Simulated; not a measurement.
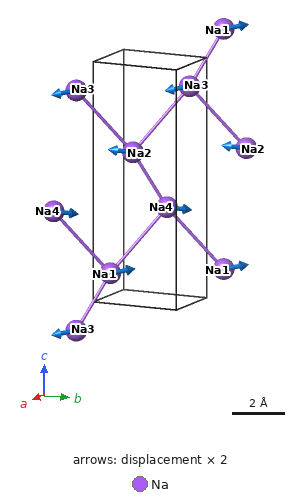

A relaxation of crystalline Na (built on the iodine_64 type) (coarse preliminary run). The starting structure is drawn; blue arrows show the displacements (the part carried along by the change of the cell is left out), 2 times their true length.

The picture is a ball-and-stick view of the cell of the calculation, seen slightly off an axis.

Case: iodine type (Cmce, No. 64).

All numbers below come from DFT r2SCAN, scalar-relativistic, plane waves, PAW.

Input file:
```yaml
crystal:
  lattice:
    - [3.5168155711, -2.3243460598, 0.0]
    - [3.5168155711, 2.3243460598, 0.0]
    - [0.0, 0.0, 9.4815868465]
  atoms:
    - { symbol: Na, position: [0.85, 0.15, 0.117] }
    - { symbol: Na, position: [0.65, 0.35, 0.617] }
    - { symbol: Na, position: [0.15, 0.85, 0.883] }
    - { symbol: Na, position: [0.35, 0.65, 0.383] }
basis:
  ecutwfc: 500
kpoints:
  mp_grid: { grid: [4, 4, 2] }
hamiltonian:
  xc: r2scan
scf:
  occupations: { method: gaussian, width: 0.1 }
  lower_state_search: "off"
output:
  forces: true
  stress: true
  eigenvalues: true
relax:
  adjacent_minimum: "off"
  f_tol: 0.04
  max_steps: 70
  cell: { stress_tol: 0.4 }
```

What did the optimiser do to the structure, and how much energy did it gain?

The energy falls by 0.700 eV per cell of the calculation in 5 accepted moves (6 points after the start). Largest force component: 0.56 eV/Å at the start, 0.0031 eV/Å at the end. Pressure: 0.26 GPa at the start and 0.01 GPa at the end. The SCF was repeated once at an unchanged geometry on a basis and grid sized afresh for the cell, which shifted the energy by 0.9 meV per cell of the calculation at most. The largest moves relative to the cell, 0.53 Å, are those of Na1, Na2, Na3 and Na4. Na1 goes roughly along [−1 1 0]. The drawn cell changes as follows: a = b 4.216 → 4.073 Å (−3.4 %), c 9.482 → 9.297 Å (−2.0 %), γ 66.9° → 78.7°; the volume changes by −2.4 %. Near-neighbour distances that change, for instance: Na1–Na3 2.621 → 3.479 Å, Na1–Na3 (another image) 3.938 → 3.469 Å, Na1–Na4 3.430 → 3.476 Å. Bond angles that change, for instance: Na3–Na1–Na4 105.2° → 83.9°, Na4–Na1–Na4 85.3° → 96.0°, Na3–Na1–Na4 169.5° → 179.9°. The space group (tolerance 0.01 Å) goes from Cmce (No. 64) to Fmmm (No. 69). The run took of the order of 40 core-seconds on a shared host.

Limits of the set-up: the k-point mesh is coarse for a cell with partly filled bands.
